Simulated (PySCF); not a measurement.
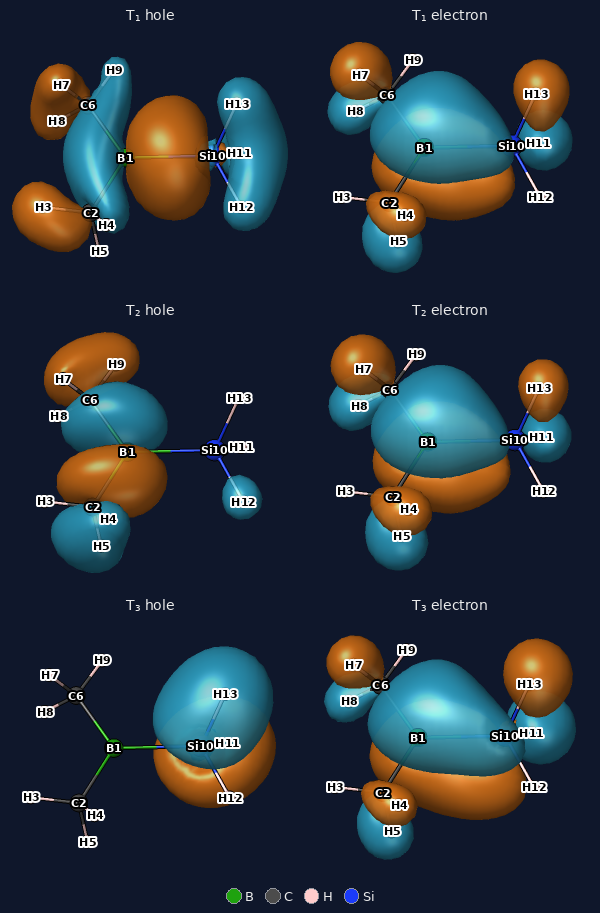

Figure 1: BMe2(SiH3) (C2H9BSi). Leading natural transition orbitals (TDA triplet states).

PySCF calculation, CAM-B3LYP/6-31+G*, gas phase; geometry: GFN2-xTB. No frequency check shows the geometry to be a minimum.

Input script:

```python
import numpy as np
from pyscf import gto, scf, dft, tdscf
from pyscf.scf import atom_ks, atom_hf
from scipy.linalg import block_diag

def solve(mol, dm0=None, hcore=None):
    mf = (dft.UKS if mol.spin else dft.RKS)(mol, xc='camb3lyp')
    mf.grids.level = 3
    mf = mf.density_fit(auxbasis='def2-universal-jkfit')
    mf.conv_tol, mf.max_cycle = 1e-8, 80
    if hcore is not None:
        mf.get_hcore = lambda *args: hcore
    mf.kernel(dm0)
    if not mf.converged:
        mf = mf.newton().run(mf.mo_coeff, mf.mo_occ, max_cycle=30)
    assert mf.converged, 'SCF not converged'
    return mf

mol = gto.M(atom='''
B     -0.48216     0.00253     0.00514
C     -1.28263    -1.35649     0.00397
H     -2.35939    -1.25447     0.13272
H     -0.91795    -2.04596     0.76530
H     -1.11938    -1.86897    -0.94646
C     -1.31226     1.34314    -0.00219
H     -1.89678     1.42110     0.91642
H     -2.04635     1.34702    -0.80950
H     -0.72165     2.25269    -0.08818
Si     1.48617     0.00962     0.00017
H      2.05350     0.65467    -1.19652
H      2.11801    -1.31940     0.04975
H      2.06376     0.74613     1.13774
''', basis='6-31+g*', charge=0, spin=0, verbose=4)
mf = solve(mol)
td = mf.TDA()
td.nstates, td.singlet, td.conv_tol = 4, False, 1e-5
td.kernel()
td.analyze()
x, y = np.array([p[0] for p in td.xy]), np.array([p[1] + 0 * p[0] for p in td.xy])
f, mu = np.zeros(len(td.e)), np.zeros((len(td.e), 3))
nto = [td.get_nto(state=i + 1, verbose=4) for i in range(len(td.e))]
# spherically averaged free atoms, for the promolecule
atm = atom_ks.get_atm_nrks(mol, xc='camb3lyp')
pro = block_diag(*[(atm[a[0]][2] * atm[a[0]][3]) @ atm[a[0]][2].T for a in mol._atom])
np.savez('result.npz', e=td.e, f=f, ok=td.converged, w=[n[0] for n in nto], nto=[n[1] for n in nto], x=x, y=y, c=mf.mo_coeff, occ=mf.mo_occ, eps=mf.mo_energy, pro=pro, mu=mu)
```

Run with:

```sh
OMP_NUM_THREADS=1 python input.py
```

The run took 4 min on 1 thread of Arm Neoverse V1, with other jobs on the host, peak memory 0.58 GiB.

Question: Describe these excited states.

Answer: By state:
- T₁: 4.03 eV (308 nm), spin-forbidden from the singlet ground state; the leading pair carries 100 %; hole on Si10 (34 %), B1 (32 %) and C2 and C6 (9 % each), electron on B1 (51 %), Si10 (18 %) and C2 and C6 (7 % each); their centroids lie 0.4 Å apart.
- T₂: 5.35 eV (232 nm), spin-forbidden from the singlet ground state; the leading pair carries 100 %; hole on C2 (26 %), B1 (26 %) and C6 (25 %), electron on B1 (53 %), Si10 (14 %) and C2 and C6 (8 % each); their centroids lie 0.5 Å apart.
- T₃: 6.76 eV (183 nm), spin-forbidden from the singlet ground state; the leading pair carries 98 %; hole on Si10 (42 %), H11 (26 %) and H13 (26 %), electron on B1 (40 %), Si10 (27 %) and H11 and H13 (6 % each); their centroids lie 1.7 Å apart.
